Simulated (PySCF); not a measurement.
**C$_{5}$H$_{10}$AlN (AlEt2(CN)): density, localisation and related maps**

The calculation's input:

```
{"job": {"kind": "uv", "xc": "CAM-B3LYP", "basis": "def2-SVPD", "ip": false, "nstates": 15}, "charge": 0, "multiplicity": 1}
Al    -0.020553    -0.077536    -0.060234
C      1.887703    -0.161552     0.352725
C      2.361185    -1.382758     1.142878
H      2.178823     0.776075     0.861142
H      2.413978    -0.113986    -0.621662
H      3.454122    -1.385523     1.285702
H      1.906607    -1.424566     2.145527
H      2.095774    -2.324622     0.637941
C     -1.064034     1.510903    -0.514087
C     -2.513299     1.284406    -0.946054
H     -0.504929     2.061286    -1.294987
H     -1.022562     2.184997     0.363567
H     -3.033387     2.231279    -1.164410
H     -2.578430     0.662908    -1.853053
H     -3.096105     0.764134    -0.169792
C     -0.973131    -1.790198    -0.047868
N     -1.520324    -2.815856    -0.057074
```

Command:

```sh
OMP_NUM_THREADS=1 python probes_run.py task.json out
```

Geometry: PBE0-D3(BJ)/def2-SVP.

Theory: CAM-B3LYP/def2-SVPD, SCF density, gas phase (PySCF).

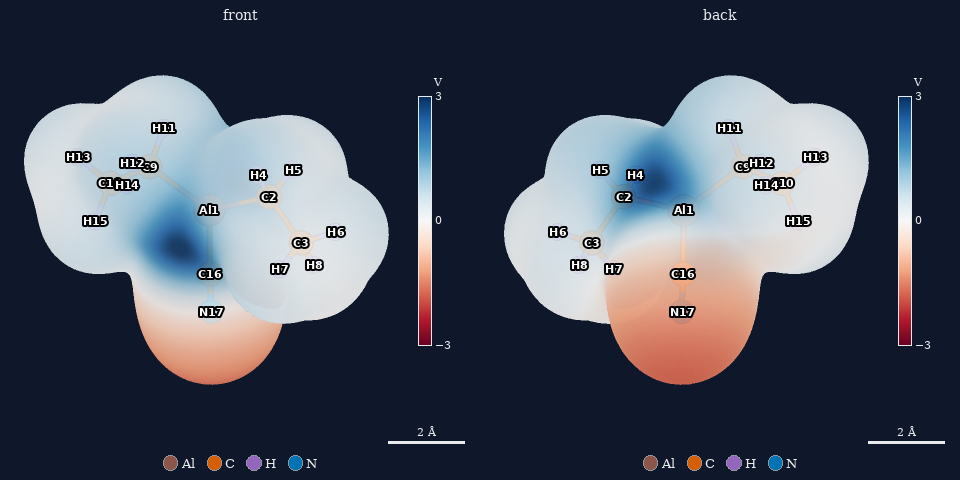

Figure 1. The electrostatic potential painted on the density surface at 0.001 e/bohr³, seen from the front and from behind; red is negative and blue positive.

Where is the surface potential most negative and most positive?

Answer. The most negative region (about −1.7 V) lies over N17, the most positive (about +2.9 V) over Al1. N17 is a likely acceptor of a hydrogen bond.

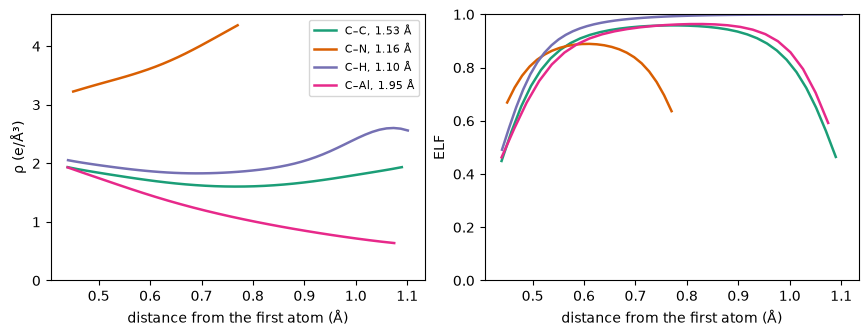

Figure 2. Total electron density and ELF along straight lines between neighbouring atoms. The curves leave out the atomic cores.

What kind of bonding do the profiles show?

Answer. C–C (1.53 Å): ρ at the midpoint is about 1.6 e/Å³; the ELF peaks at about 0.95 between the atoms, as expected for a covalent bond.
C–N (1.16 Å): ρ at the midpoint is about 3.6 e/Å³; the ELF peaks at about 0.90 between the atoms: a short, multiple covalent bond.
C–H (1.10 Å): ρ at the midpoint is about 1.9 e/Å³; the ELF climbs to about 1 towards the hydrogen, as it does in any bond to H (an ordinary covalent bond to hydrogen).
C–Al (1.95 Å): ρ is about 0.75 e/Å³ halfway; the ELF peaks at about 0.95 between the atoms; a polar covalent bond.

Cost: the TDDFT CAM-B3LYP/def2-SVPD run behind this (17 atoms in its input) took 96 s of wall time on one thread of Intel Xeon at 2.7 GHz, with a peak memory of 1.1 GiB. The host was shared with other jobs.
